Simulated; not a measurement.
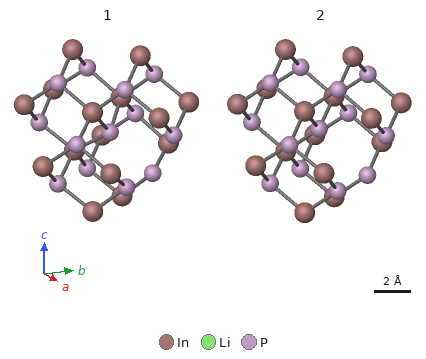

Two geometries of a defect cell of composition In$_{30}$LiP$_{32}$, drawn at one scale. One is the start of a relaxation, the other its converged end. A ball-and-stick model of the atoms within 5.8 Å of the atom that moves most (axes of the cell of the calculation (origin shifted)), seen slightly off an axis.

All numbers below come from an electronic-structure code, DFT, PBEsol, PAW, plane waves. Settings: plane-wave cutoff 420 eV; k-point mesh 1 × 1 × 1; mesh shifted by (0.25, 0.25, 0.25); collinear spin; atoms relaxed in a fixed cell; force threshold 0.03 eV/Å; at most 80 steps.

Q: Which geometry has the lower energy?

A: Structure 1 is the relaxed one. The atoms of the start lie slightly off their symmetric places, so part of the fall in energy undoes that. Over 3 geometry steps the energy falls by 0.631 eV per cell of the calculation. The largest force component goes from 0.62 to 0.018 eV/Å. The largest moves, 0.30 Å, are those of P atoms. Largest moves by element: P 0.30 Å, In 0.13 Å, Li 0.03 Å. The lattice vectors keep their values. Among the contacts that change: In–P 2.479 → 2.544 Å, In–P 2.499 → 2.560 Å, In–P 2.614 → 2.568 Å, In–P 2.543 → 2.586 Å. Bond angles that change, for instance: P–In–P 108.6° → 117.6°, In–P–In 110.4° → 103.4°, P–In–P 109.1° → 116.1°.

Cost: the PBEsol relaxation behind this (63 atoms in its input) needed 6.4 s on one NVIDIA GB200 GPU, with 8 threads of Arm Neoverse V2. Launch command: `dft run in.yaml --threads 8 --pin off --max-ram 118750MiB --runs-dir r --events-out ev --progress --plain --backend cuda --devices 0, --max-vram 170GiB`. The host was shared with other jobs. The program was a development build.
